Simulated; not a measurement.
**Molecular dynamics of GaH$_{3}$ (part 1 of 5)**

GaH$_{3}$, computed with RKS LDA/def2-SVP.

It belongs to a series of runs on one base structure; here: dynamics from the highest image of the converged band. Figures and captions count atoms from 1; the log counts them from 0 in places.

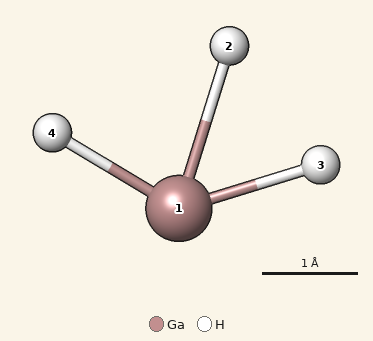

The structure as given in the input (ball-and-stick view, seen on its broad side; atoms are numbered from 1 in the order of the input). Sticks mark near contacts.

Summary

| quantity | value |
| --- | --- |
| outcome | finished |
| mean temperature over the second half | 3856 K |
| trajectory | 200 steps, 100 fs |
| ensemble | nve |
| temperature in the input | 300.0 K |
| time step | 0.5 fs |
| potential energy (last step) | −52335.0603 eV |
| mean-field energy (last step) | −52335.0603 eV |
| largest force (length of the vector) (last step) | 2.008 eV/Å |
| hardware | 1 thread of Arm Neoverse V1, 24 GiB of memory available, shared host |
| wall time | 86 s |
| peak memory | 0.085 GiB |

Notes

So short a trajectory is not equilibrated.

Input file
```yaml
crystal:
  periodic: [false, false, false]
  atoms:
    - { symbol: Ga, position_ang: [0.419293, 1.0e-06, -0.535927] }
    - { symbol: H, position_ang: [0.491157, -1.0e-06, 1.260094] }
    - { symbol: H, position_ang: [1.745195, 1.0e-06, 0.287513] }
    - { symbol: H, position_ang: [-1.077047, -1.0e-06, -0.10018] }
basis:
  gaussian: { orbitals: def2-SVP }
hamiltonian:
  xc: lda
md:
  timestep: 0.5
  n_steps: 200
  ensemble: nve
  temperature: 300.0
  initial_velocities: maxwell_boltzmann
  seed: 8685
```

Launch command:
```bash
dft run input.yaml --threads 1 --pin off --max-ram 2048MiB --backend cpu --events-out ev --progress --plain --runs-dir out
```

The program's output
```
Engine: dft, aarch64-unknown-linux-gnu
Functional definition: SPW92
  exchange = slater_x
  correlation = pw_c
529 factors; their error is unknown
mean field evaluation 1: about -52331.5280 eV, gradient 3.3e1 eV
mean field evaluation 2: about -52327.2438 eV, gradient 5.1e1 eV
mean field evaluation 4: about -52333.3630 eV, gradient 4.6e0 eV
mean field evaluation 8: about -52333.4701 eV, gradient 3.4e-2 eV
mean field -52333.47012664 eV, -1923.2195542539 hartree, gradient 2.5e-5 eV, S^2 0.000000; 0 other end points of the search recorded, 0 dependent functions left out
the calculation of the forces begins
reference -52333.47015532 eV, -1923.2195553078 hartree; 17, 17 occupied and 30, 30 virtual orbitals, 529 factors
md step     0: t =     0.00 fs  T =   300.0 K  F+E_penalty+E_count = -52333.47012664 eV  E_kin = 0.077556 eV  conserved = -52333.39257064 eV  (25 SCF iters)
these checks for a lower state are left out or cut short: starts, cluster_reference, orbital_swaps, neighbouring_geometries, increment
529 factors; their error is unknown
mean field evaluation 16: about -52333.4892 eV, gradient 7.0e-1 eV
mean field -52333.46848975 eV, -1923.2194940994 hartree, gradient 6.8e-6 eV, S^2 0.000000; 0 other end points of the search recorded, 0 dependent functions left out
the calculation of the forces begins
reference -52333.46851846 eV, -1923.2194951543 hartree; 17, 17 occupied and 30, 30 virtual orbitals, 529 factors
md step     1: t =     0.50 fs  T =   293.7 K  F+E_penalty+E_count = -52333.46848975 eV  E_kin = 0.075929 eV  conserved = -52333.39256089 eV  (28 SCF iters)
[... from here on the SCF iterations and repeated set-up lines of each step are left out, up to the last step ...]
md step     2: t =     1.00 fs  T =   276.9 K  F+E_penalty+E_count = -52333.46411854 eV  E_kin = 0.071593 eV  conserved = -52333.39252526 eV  (28 SCF iters)
md step     3: t =     1.50 fs  T =   251.9 K  F+E_penalty+E_count = -52333.45759775 eV  E_kin = 0.065131 eV  conserved = -52333.39246710 eV  (28 SCF iters)
md step     4: t =     2.00 fs  T =   222.3 K  F+E_penalty+E_count = -52333.44986458 eV  E_kin = 0.057471 eV  conserved = -52333.39239381 eV  (27 SCF iters)
md step     5: t =     2.50 fs  T =   192.5 K  F+E_penalty+E_count = -52333.44209255 eV  E_kin = 0.049777 eV  conserved = -52333.39231541 eV  (27 SCF iters)
md step     6: t =     3.00 fs  T =   167.4 K  F+E_penalty+E_count = -52333.43552604 eV  E_kin = 0.043281 eV  conserved = -52333.39224460 eV  (24 SCF iters)
md step     7: t =     3.50 fs  T =   151.2 K  F+E_penalty+E_count = -52333.43128512 eV  E_kin = 0.039092 eV  conserved = -52333.39219313 eV  (25 SCF iters)
md step     8: t =     4.00 fs  T =   147.0 K  F+E_penalty+E_count = -52333.43018364 eV  E_kin = 0.038014 eV  conserved = -52333.39216936 eV  (25 SCF iters)
md step     9: t =     4.50 fs  T =   156.4 K  F+E_penalty+E_count = -52333.43260053 eV  E_kin = 0.040424 eV  conserved = -52333.39217613 eV  (24 SCF iters)
md step    10: t =     5.00 fs  T =   178.8 K  F+E_penalty+E_count = -52333.43843645 eV  E_kin = 0.046226 eV  conserved = -52333.39221005 eV  (24 SCF iters)
md step    11: t =     5.50 fs  T =   212.4 K  F+E_penalty+E_count = -52333.44716612 eV  E_kin = 0.054904 eV  conserved = -52333.39226255 eV  (24 SCF iters)
md step    12: t =     6.00 fs  T =   253.9 K  F+E_penalty+E_count = -52333.45797088 eV  E_kin = 0.065649 eV  conserved = -52333.39232217 eV  (24 SCF iters)
md step    13: t =     6.50 fs  T =   299.9 K  F+E_penalty+E_count = -52333.46991695 eV  E_kin = 0.077540 eV  conserved = -52333.39237723 eV  (23 SCF iters)
md step    14: t =     7.00 fs  T =   347.1 K  F+E_penalty+E_count = -52333.48213775 eV  E_kin = 0.089720 eV  conserved = -52333.39241814 eV  (24 SCF iters)
md step    15: t =     7.50 fs  T =   392.8 K  F+E_penalty+E_count = -52333.49398524 eV  E_kin = 0.101546 eV  conserved = -52333.39243900 eV  (24 SCF iters)
md step    16: t =     8.00 fs  T =   435.9 K  F+E_penalty+E_count = -52333.50512831 eV  E_kin = 0.112691 eV  conserved = -52333.39243740 eV  (24 SCF iters)
md step    17: t =     8.50 fs  T =   476.5 K  F+E_penalty+E_count = -52333.51559498 eV  E_kin = 0.123181 eV  conserved = -52333.39241431 eV  (23 SCF iters)
md step    18: t =     9.00 fs  T =   516.0 K  F+E_penalty+E_count = -52333.52576236 eV  E_kin = 0.133390 eV  conserved = -52333.39237244 eV  (23 SCF iters)
md step    19: t =     9.50 fs  T =   557.0 K  F+E_penalty+E_count = -52333.53631044 eV  E_kin = 0.143994 eV  conserved = -52333.39231663 eV  (23 SCF iters)
md step    20: t =    10.00 fs  T =   603.0 K  F+E_penalty+E_count = -52333.54814793 eV  E_kin = 0.155896 eV  conserved = -52333.39225242 eV  (25 SCF iters)
md step    21: t =    10.50 fs  T =   658.1 K  F+E_penalty+E_count = -52333.56232454 eV  E_kin = 0.170139 eV  conserved = -52333.39218591 eV  (23 SCF iters)
md step    22: t =    11.00 fs  T =   726.5 K  F+E_penalty+E_count = -52333.57993562 eV  E_kin = 0.187813 eV  conserved = -52333.39212264 eV  (22 SCF iters)
md step    23: t =    11.50 fs  T =   812.2 K  F+E_penalty+E_count = -52333.60202914 eV  E_kin = 0.209961 eV  conserved = -52333.39206803 eV  (23 SCF iters)
md step    24: t =    12.00 fs  T =   918.7 K  F+E_penalty+E_count = -52333.62952010 eV  E_kin = 0.237493 eV  conserved = -52333.39202663 eV  (23 SCF iters)
md step    25: t =    12.50 fs  T =  1048.7 K  F+E_penalty+E_count = -52333.66312116 eV  E_kin = 0.271120 eV  conserved = -52333.39200119 eV  (23 SCF iters)
md step    26: t =    13.00 fs  T =  1204.2 K  F+E_penalty+E_count = -52333.70329949 eV  E_kin = 0.311306 eV  conserved = -52333.39199304 eV  (23 SCF iters)
md step    27: t =    13.50 fs  T =  1385.8 K  F+E_penalty+E_count = -52333.75026277 eV  E_kin = 0.358262 eV  conserved = -52333.39200098 eV  (23 SCF iters)
md step    28: t =    14.00 fs  T =  1593.5 K  F+E_penalty+E_count = -52333.80397994 eV  E_kin = 0.411958 eV  conserved = -52333.39202219 eV  (23 SCF iters)
md step    29: t =    14.50 fs  T =  1826.5 K  F+E_penalty+E_count = -52333.86423065 eV  E_kin = 0.472178 eV  conserved = -52333.39205237 eV  (22 SCF iters)
md step    30: t =    15.00 fs  T =  2083.4 K  F+E_penalty+E_count = -52333.93067637 eV  E_kin = 0.538589 eV  conserved = -52333.39208688 eV  (22 SCF iters)
md step    31: t =    15.50 fs  T =  2362.7 K  F+E_penalty+E_count = -52334.00293725 eV  E_kin = 0.610816 eV  conserved = -52333.39212147 eV  (22 SCF iters)
md step    32: t =    16.00 fs  T =  2663.3 K  F+E_penalty+E_count = -52334.08065857 eV  E_kin = 0.688504 eV  conserved = -52333.39215496 eV  (22 SCF iters)
md step    33: t =    16.50 fs  T =  2983.7 K  F+E_penalty+E_count = -52334.16354193 eV  E_kin = 0.771355 eV  conserved = -52333.39218735 eV  (21 SCF iters)
md step    34: t =    17.00 fs  T =  3323.2 K  F+E_penalty+E_count = -52334.25133906 eV  E_kin = 0.859116 eV  conserved = -52333.39222315 eV  (22 SCF iters)
md step    35: t =    17.50 fs  T =  3680.6 K  F+E_penalty+E_count = -52334.34379078 eV  E_kin = 0.951520 eV  conserved = -52333.39227041 eV  (21 SCF iters)
md step    36: t =    18.00 fs  T =  4054.5 K  F+E_penalty+E_count = -52334.44051122 eV  E_kin = 1.048172 eV  conserved = -52333.39233899 eV  (21 SCF iters)
md step    37: t =    18.50 fs  T =  4442.2 K  F+E_penalty+E_count = -52334.54083357 eV  E_kin = 1.148394 eV  conserved = -52333.39243956 eV  (21 SCF iters)
md step    38: t =    19.00 fs  T =  4839.4 K  F+E_penalty+E_count = -52334.64365106 eV  E_kin = 1.251071 eV  conserved = -52333.39257960 eV  (22 SCF iters)
md step    39: t =    19.50 fs  T =  5239.6 K  F+E_penalty+E_count = -52334.74730660 eV  E_kin = 1.354545 eV  conserved = -52333.39276119 eV  (21 SCF iters)
md step    40: t =    20.00 fs  T =  5634.4 K  F+E_penalty+E_count = -52334.84956842 eV  E_kin = 1.456593 eV  conserved = -52333.39297548 eV  (21 SCF iters)
md step    41: t =    20.50 fs  T =  6013.1 K  F+E_penalty+E_count = -52334.94772911 eV  E_kin = 1.554519 eV  conserved = -52333.39320995 eV  (21 SCF iters)
md step    42: t =    21.00 fs  T =  6364.5 K  F+E_penalty+E_count = -52335.03880163 eV  E_kin = 1.645356 eV  conserved = -52333.39344530 eV  (21 SCF iters)
md step    43: t =    21.50 fs  T =  6677.0 K  F+E_penalty+E_count = -52335.11979533 eV  E_kin = 1.726134 eV  conserved = -52333.39366131 eV  (21 SCF iters)
md step    44: t =    22.00 fs  T =  6940.2 K  F+E_penalty+E_count = -52335.18801031 eV  E_kin = 1.794172 eV  conserved = -52333.39383840 eV  (21 SCF iters)
md step    45: t =    22.50 fs  T =  7145.9 K  F+E_penalty+E_count = -52335.24131470 eV  E_kin = 1.847351 eV  conserved = -52333.39396330 eV  (21 SCF iters)
md step    46: t =    23.00 fs  T =  7288.8 K  F+E_penalty+E_count = -52335.27833016 eV  E_kin = 1.884299 eV  conserved = -52333.39403106 eV  (21 SCF iters)
md step    47: t =    23.50 fs  T =  7366.7 K  F+E_penalty+E_count = -52335.29848850 eV  E_kin = 1.904443 eV  conserved = -52333.39404518 eV  (21 SCF iters)
md step    48: t =    24.00 fs  T =  7380.4 K  F+E_penalty+E_count = -52335.30198525 eV  E_kin = 1.907972 eV  conserved = -52333.39401289 eV  (22 SCF iters)
md step    49: t =    24.50 fs  T =  7333.0 K  F+E_penalty+E_count = -52335.28966372 eV  E_kin = 1.895718 eV  conserved = -52333.39394591 eV  (22 SCF iters)
md step    50: t =    25.00 fs  T =  7229.6 K  F+E_penalty+E_count = -52335.26284403 eV  E_kin = 1.868987 eV  conserved = -52333.39385657 eV  (22 SCF iters)
md step    51: t =    25.50 fs  T =  7076.4 K  F+E_penalty+E_count = -52335.22313979 eV  E_kin = 1.829382 eV  conserved = -52333.39375754 eV  (22 SCF iters)
md step    52: t =    26.00 fs  T =  6880.0 K  F+E_penalty+E_count = -52335.17227886 eV  E_kin = 1.778620 eV  conserved = -52333.39365909 eV  (22 SCF iters)
md step    53: t =    26.50 fs  T =  6647.0 K  F+E_penalty+E_count = -52335.11195517 eV  E_kin = 1.718387 eV  conserved = -52333.39356862 eV  (22 SCF iters)
md step    54: t =    27.00 fs  T =  6383.4 K  F+E_penalty+E_count = -52335.04371838 eV  E_kin = 1.650227 eV  conserved = -52333.39349144 eV  (22 SCF iters)
md step    55: t =    27.50 fs  T =  6094.2 K  F+E_penalty+E_count = -52334.96889953 eV  E_kin = 1.575469 eV  conserved = -52333.39343055 eV  (22 SCF iters)
md step    56: t =    28.00 fs  T =  5783.7 K  F+E_penalty+E_count = -52334.88857689 eV  E_kin = 1.495191 eV  conserved = -52333.39338555 eV  (22 SCF iters)
md step    57: t =    28.50 fs  T =  5455.0 K  F+E_penalty+E_count = -52334.80358478 eV  E_kin = 1.410231 eV  conserved = -52333.39335374 eV  (22 SCF iters)
md step    58: t =    29.00 fs  T =  5110.7 K  F+E_penalty+E_count = -52334.71455864 eV  E_kin = 1.321229 eV  conserved = -52333.39333009 eV  (22 SCF iters)
md step    59: t =    29.50 fs  T =  4752.8 K  F+E_penalty+E_count = -52334.62201149 eV  E_kin = 1.228704 eV  conserved = -52333.39330776 eV  (22 SCF iters)
md step    60: t =    30.00 fs  T =  4383.2 K  F+E_penalty+E_count = -52334.52643419 eV  E_kin = 1.133155 eV  conserved = -52333.39327958 eV  (22 SCF iters)
md step    61: t =    30.50 fs  T =  4004.2 K  F+E_penalty+E_count = -52334.42840316 eV  E_kin = 1.035164 eV  conserved = -52333.39323918 eV  (22 SCF iters)
md step    62: t =    31.00 fs  T =  3618.6 K  F+E_penalty+E_count = -52334.32867413 eV  E_kin = 0.935492 eV  conserved = -52333.39318239 eV  (21 SCF iters)
md step    63: t =    31.50 fs  T =  3230.5 K  F+E_penalty+E_count = -52334.22824641 eV  E_kin = 0.835139 eV  conserved = -52333.39310737 eV  (22 SCF iters)
md step    64: t =    32.00 fs  T =  2844.6 K  F+E_penalty+E_count = -52334.12839559 eV  E_kin = 0.735381 eV  conserved = -52333.39301426 eV  (22 SCF iters)
md step    65: t =    32.50 fs  T =  2467.0 K  F+E_penalty+E_count = -52334.03067606 eV  E_kin = 0.637770 eV  conserved = -52333.39290566 eV  (24 SCF iters)
md step    66: t =    33.00 fs  T =  2104.7 K  F+E_penalty+E_count = -52333.93689351 eV  E_kin = 0.544108 eV  conserved = -52333.39278562 eV  (23 SCF iters)
md step    67: t =    33.50 fs  T =  1765.4 K  F+E_penalty+E_count = -52333.84905802 eV  E_kin = 0.456400 eV  conserved = -52333.39265831 eV  (23 SCF iters)
md step    68: t =    34.00 fs  T =  1457.6 K  F+E_penalty+E_count = -52333.76933784 eV  E_kin = 0.376811 eV  conserved = -52333.39252641 eV  (23 SCF iters)
md step    69: t =    34.50 fs  T =  1190.1 K  F+E_penalty+E_count = -52333.70004196 eV  E_kin = 0.307655 eV  conserved = -52333.39238712 eV  (23 SCF iters)
md step    70: t =    35.00 fs  T =   972.6 K  F+E_penalty+E_count = -52333.64366349 eV  E_kin = 0.251430 eV  conserved = -52333.39223303 eV  (24 SCF iters)
md step    71: t =    35.50 fs  T =   815.9 K  F+E_penalty+E_count = -52333.60298235 eV  E_kin = 0.210927 eV  conserved = -52333.39205558 eV  (22 SCF iters)
md step    72: t =    36.00 fs  T =   732.4 K  F+E_penalty+E_count = -52333.58118588 eV  E_kin = 0.189337 eV  conserved = -52333.39184884 eV  (22 SCF iters)
md step    73: t =    36.50 fs  T =   736.2 K  F+E_penalty+E_count = -52333.58192642 eV  E_kin = 0.190311 eV  conserved = -52333.39161587 eV  (22 SCF iters)
md step    74: t =    37.00 fs  T =   842.6 K  F+E_penalty+E_count = -52333.60920596 eV  E_kin = 0.217826 eV  conserved = -52333.39137972 eV  (22 SCF iters)
md step    75: t =    37.50 fs  T =  1066.7 K  F+E_penalty+E_count = -52333.66696331 eV  E_kin = 0.275775 eV  conserved = -52333.39118793 eV  (22 SCF iters)
md step    76: t =    38.00 fs  T =  1420.3 K  F+E_penalty+E_count = -52333.75829443 eV  E_kin = 0.367183 eV  conserved = -52333.39111186 eV  (21 SCF iters)
md step    77: t =    38.50 fs  T =  1907.4 K  F+E_penalty+E_count = -52333.88434069 eV  E_kin = 0.493108 eV  conserved = -52333.39123313 eV  (21 SCF iters)
md step    78: t =    39.00 fs  T =  2520.0 K  F+E_penalty+E_count = -52334.04307532 eV  E_kin = 0.651462 eV  conserved = -52333.39161309 eV  (21 SCF iters)
md step    79: t =    39.50 fs  T =  3234.5 K  F+E_penalty+E_count = -52334.22843537 eV  E_kin = 0.836177 eV  conserved = -52333.39225857 eV  (21 SCF iters)
md step    80: t =    40.00 fs  T =  4012.0 K  F+E_penalty+E_count = -52334.43028827 eV  E_kin = 1.037185 eV  conserved = -52333.39310338 eV  (21 SCF iters)
md step    81: t =    40.50 fs  T =  4802.2 K  F+E_penalty+E_count = -52334.63548570 eV  E_kin = 1.241467 eV  conserved = -52333.39401841 eV  (21 SCF iters)
md step    82: t =    41.00 fs  T =  5550.7 K  F+E_penalty+E_count = -52334.82982080 eV  E_kin = 1.434965 eV  conserved = -52333.39485534 eV  (21 SCF iters)
md step    83: t =    41.50 fs  T =  6207.6 K  F+E_penalty+E_count = -52335.00027967 eV  E_kin = 1.604793 eV  conserved = -52333.39548629 eV  (22 SCF iters)
md step    84: t =    42.00 fs  T =  6734.9 K  F+E_penalty+E_count = -52335.13694700 eV  E_kin = 1.741106 eV  conserved = -52333.39584062 eV  (21 SCF iters)
md step    85: t =    42.50 fs  T =  7110.4 K  F+E_penalty+E_count = -52335.23408346 eV  E_kin = 1.838173 eV  conserved = -52333.39591082 eV  (21 SCF iters)
md step    86: t =    43.00 fs  T =  7328.3 K  F+E_penalty+E_count = -52335.29025342 eV  E_kin = 1.894513 eV  conserved = -52333.39574029 eV  (21 SCF iters)
md step    87: t =    43.50 fs  T =  7397.0 K  F+E_penalty+E_count = -52335.30768507 eV  E_kin = 1.912284 eV  conserved = -52333.39540118 eV  (21 SCF iters)
md step    88: t =    44.00 fs  T =  7335.0 K  F+E_penalty+E_count = -52335.29120679 eV  E_kin = 1.896237 eV  conserved = -52333.39496961 eV  (21 SCF iters)
md step    89: t =    44.50 fs  T =  7166.2 K  F+E_penalty+E_count = -52335.24712033 eV  E_kin = 1.852612 eV  conserved = -52333.39450847 eV  (22 SCF iters)
md step    90: t =    45.00 fs  T =  6917.0 K  F+E_penalty+E_count = -52335.18225109 eV  E_kin = 1.788188 eV  conserved = -52333.39406260 eV  (22 SCF iters)
md step    91: t =    45.50 fs  T =  6613.0 K  F+E_penalty+E_count = -52335.10325900 eV  E_kin = 1.709598 eV  conserved = -52333.39366091 eV  (22 SCF iters)
md step    92: t =    46.00 fs  T =  6277.6 K  F+E_penalty+E_count = -52335.01619459 eV  E_kin = 1.622879 eV  conserved = -52333.39331559 eV  (22 SCF iters)
md step    93: t =    46.50 fs  T =  5930.8 K  F+E_penalty+E_count = -52334.92627205 eV  E_kin = 1.533240 eV  conserved = -52333.39303233 eV  (22 SCF iters)
md step    94: t =    47.00 fs  T =  5589.4 K  F+E_penalty+E_count = -52334.83777999 eV  E_kin = 1.444971 eV  conserved = -52333.39280911 eV  (23 SCF iters)
md step    95: t =    47.50 fs  T =  5266.3 K  F+E_penalty+E_count = -52334.75409368 eV  E_kin = 1.361452 eV  conserved = -52333.39264210 eV  (23 SCF iters)
md step    96: t =    48.00 fs  T =  4971.4 K  F+E_penalty+E_count = -52334.67773512 eV  E_kin = 1.285210 eV  conserved = -52333.39252464 eV  (22 SCF iters)
md step    97: t =    48.50 fs  T =  4711.5 K  F+E_penalty+E_count = -52334.61046279 eV  E_kin = 1.218012 eV  conserved = -52333.39245039 eV  (23 SCF iters)
md step    98: t =    49.00 fs  T =  4490.8 K  F+E_penalty+E_count = -52334.55336392 eV  E_kin = 1.160951 eV  conserved = -52333.39241332 eV  (23 SCF iters)
md step    99: t =    49.50 fs  T =  4311.2 K  F+E_penalty+E_count = -52334.50694316 eV  E_kin = 1.114535 eV  conserved = -52333.39240826 eV  (22 SCF iters)
md step   100: t =    50.00 fs  T =  4172.9 K  F+E_penalty+E_count = -52334.47120055 eV  E_kin = 1.078770 eV  conserved = -52333.39243095 eV  (24 SCF iters)
md step   101: t =    50.50 fs  T =  4074.0 K  F+E_penalty+E_count = -52334.44569675 eV  E_kin = 1.053219 eV  conserved = -52333.39247790 eV  (25 SCF iters)
md step   102: t =    51.00 fs  T =  4011.5 K  F+E_penalty+E_count = -52334.42960538 eV  E_kin = 1.037060 eV  conserved = -52333.39254562 eV  (25 SCF iters)
md step   103: t =    51.50 fs  T =  3980.8 K  F+E_penalty+E_count = -52334.42175666 eV  E_kin = 1.029122 eV  conserved = -52333.39263459 eV  (23 SCF iters)
md step   104: t =    52.00 fs  T =  3976.1 K  F+E_penalty+E_count = -52334.42065481 eV  E_kin = 1.027911 eV  conserved = -52333.39274422 eV  (24 SCF iters)
md step   105: t =    52.50 fs  T =  3990.4 K  F+E_penalty+E_count = -52334.42448123 eV  E_kin = 1.031605 eV  conserved = -52333.39287646 eV  (25 SCF iters)
md step   106: t =    53.00 fs  T =  4015.3 K  F+E_penalty+E_count = -52334.43106412 eV  E_kin = 1.038027 eV  conserved = -52333.39303715 eV  (24 SCF iters)
md step   107: t =    53.50 fs  T =  4040.6 K  F+E_penalty+E_count = -52334.43780383 eV  E_kin = 1.044568 eV  conserved = -52333.39323592 eV  (23 SCF iters)
md step   108: t =    54.00 fs  T =  4054.1 K  F+E_penalty+E_count = -52334.44155061 eV  E_kin = 1.048065 eV  conserved = -52333.39348552 eV  (21 SCF iters)
md step   109: t =    54.50 fs  T =  4040.9 K  F+E_penalty+E_count = -52334.43845194 eV  E_kin = 1.044653 eV  conserved = -52333.39379889 eV  (22 SCF iters)
md step   110: t =    55.00 fs  T =  3982.9 K  F+E_penalty+E_count = -52334.42383270 eV  E_kin = 1.029653 eV  conserved = -52333.39417927 eV  (22 SCF iters)
md step   111: t =    55.50 fs  T =  3859.1 K  F+E_penalty+E_count = -52334.39225480 eV  E_kin = 0.997653 eV  conserved = -52333.39460161 eV  (22 SCF iters)
md step   112: t =    56.00 fs  T =  3647.7 K  F+E_penalty+E_count = -52334.33799246 eV  E_kin = 0.942992 eV  conserved = -52333.39500019 eV  (22 SCF iters)
md step   113: t =    56.50 fs  T =  3330.2 K  F+E_penalty+E_count = -52334.25616840 eV  E_kin = 0.860926 eV  conserved = -52333.39524278 eV  (21 SCF iters)
md step   114: t =    57.00 fs  T =  2899.7 K  F+E_penalty+E_count = -52334.14477188 eV  E_kin = 0.749624 eV  conserved = -52333.39514752 eV  (22 SCF iters)
md step   115: t =    57.50 fs  T =  2370.4 K  F+E_penalty+E_count = -52334.00732490 eV  E_kin = 0.612787 eV  conserved = -52333.39453798 eV  (22 SCF iters)
```
